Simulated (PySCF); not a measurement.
C$_{3}$H$_{8}$OSSi (SMILES C[SiH2]OC(C)=S)

| atom | x (Å) | y (Å) | z (Å) |
| --- | --- | --- | --- |
| C | -2.3438 | 0.0640 | -0.0209 |
| Si | -1.0451 | -1.0848 | 0.7416 |
| O | 0.4863 | -0.6262 | 0.2692 |
| C | 1.1591 | 0.4599 | 0.5598 |
| C | 2.5211 | 0.5355 | -0.0497 |
| S | 0.5734 | 1.6290 | 1.5301 |
| H | -2.2017 | 0.1636 | -1.0950 |
| H | -3.3459 | -0.3175 | 0.1460 |
| H | -2.2923 | 1.0606 | 0.4111 |
| H | -1.1062 | -1.0956 | 2.1995 |
| H | -0.9947 | -2.4122 | 0.1418 |
| H | 2.8744 | 1.5623 | -0.0609 |
| H | 2.5033 | 0.1267 | -1.0585 |
| H | 3.2112 | -0.0657 | 0.5440 |

Geometry: GFN2-xTB.

Computed with B3LYP/def2-SVPD, SCF density, gas phase in PySCF.

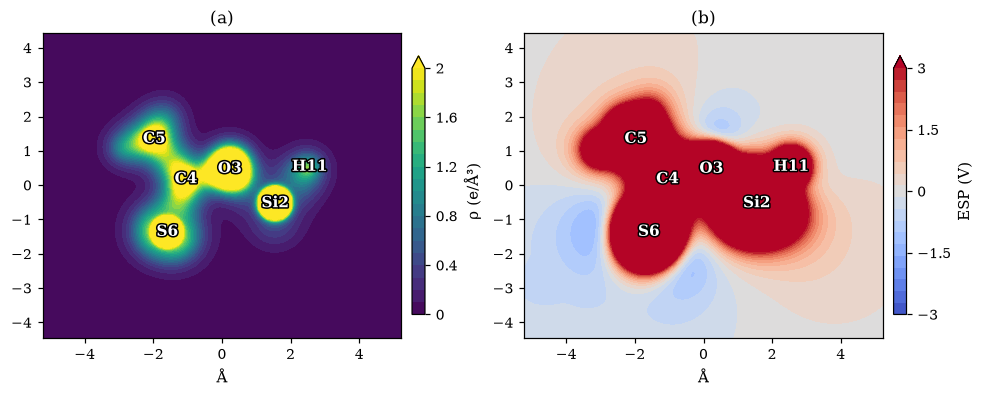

Figure 1. (a) electron density; (b) electrostatic potential on the plane of atoms C5, C4 and S6.

Describe what can be read from this map.

Atoms in the plane: Si, O, C, S and H. C–O (1.31 Å): the density is about 2.6 e/Å³ at the midpoint. C–C (1.49 Å): the density is about 1.8 e/Å³ at the midpoint. C–S (1.63 Å): the density is about 1.7 e/Å³ at the midpoint. Si–O (1.67 Å): the density is about 1 e/Å³ at the midpoint. Si–H (1.46 Å): ρ is about 0.81 e/Å³ halfway. In this plane, outside the dense part of the molecule, the potential is most negative (−1.3 V) near S6.

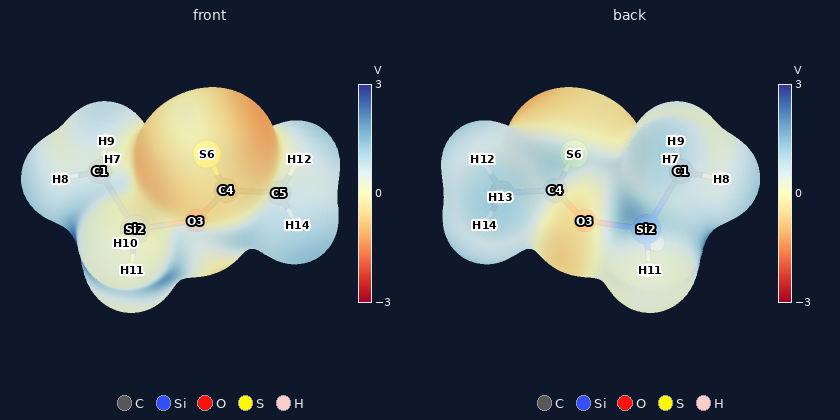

Figure 2. The electrostatic potential painted on the density surface at 0.004 e/bohr³, seen from the front and from behind; the colour scale runs from red (negative) to blue (positive).

Where is the surface potential most negative and most positive?

The most negative region (about −1.2 V) lies over S6, the most positive (about +2.6 V) over Si2.

What dipole moment does the calculation give?

Its dipole moment is 2.03 D.

The TDDFT B3LYP/def2-SVPD run behind this (14 atoms in its input) took 61 s of wall time on one thread of Arm Neoverse N1, with a peak memory of 0.74 GiB. The host was shared with other jobs.
